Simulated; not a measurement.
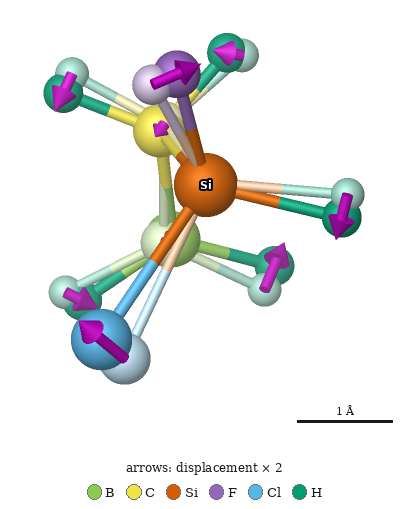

This is a relaxation of CH5BClFSi. The starting structure is drawn faded, the final one solid; purple arrows show the displacements, magnified 2 times. The two geometries are superimposed by the best rigid fit.

The picture is a ball-and-stick view, seen from a free direction.

The start comes from PBE-D4/def2-SVP.

These are results of RKS PBE0-D4/def2-TZVP, not measurements. Set-up: force threshold 0.005 eV/Å; at most 150 steps.

What did the optimiser do to the structure, and how much energy did it gain?

Answer. The atom that moves furthest after the best rigid fit is the Cl atom (0.40 Å). By element the largest moves are Cl 0.40 Å, H 0.32 Å, F 0.29 Å, B 0.11 Å, C 0.09 Å, Si 0.04 Å. Near-neighbour distances that change, for instance: F–Si 1.635 → 1.592 Å, Cl–Si 2.077 → 2.042 Å, B–H 1.219 → 1.197 Å, C–Si 1.876 → 1.856 Å. Among the angles between lasting bonds that change: B–C–Si 106.2° → 110.9°. After 15 accepted moves (16 points after the start) the energy has fallen by 0.077 eV. The largest force component goes from 1.1 to 0.0041 eV/Å. The line search rejected the trial step at point 12 of the run, counted from 0.

Run time: a run of the PBE0-D4/def2-TZVP relaxation behind this (10 atoms in its input) took 58 s of wall time on 4 threads of Arm Neoverse V2. The host was shared, so the time is rough. The program was a development build.
